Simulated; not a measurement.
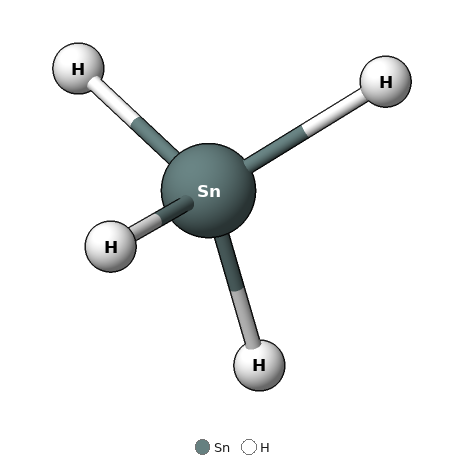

Harmonic vibrations computed with RKS PBE0-D4/def2-TZVP, core potentials on Sn at a stationary point of the same level.

How many imaginary frequencies does it have?

A minimum: no imaginary frequency, and the lowest mode lies at 686 cm⁻¹.

How many vibrational modes are there, and where do they lie?

9 modes: 686, 686, 686, 756, 756, 1960, 1961, 1961, 1961 cm⁻¹.

Cost: a run of the PBE0-D4/def2-TZVP vibrational analysis behind this (5 atoms in its input) took 2.3 s of wall time on 4 threads of AMD EPYC 9R45. The host was shared with other jobs. The program was a development build.
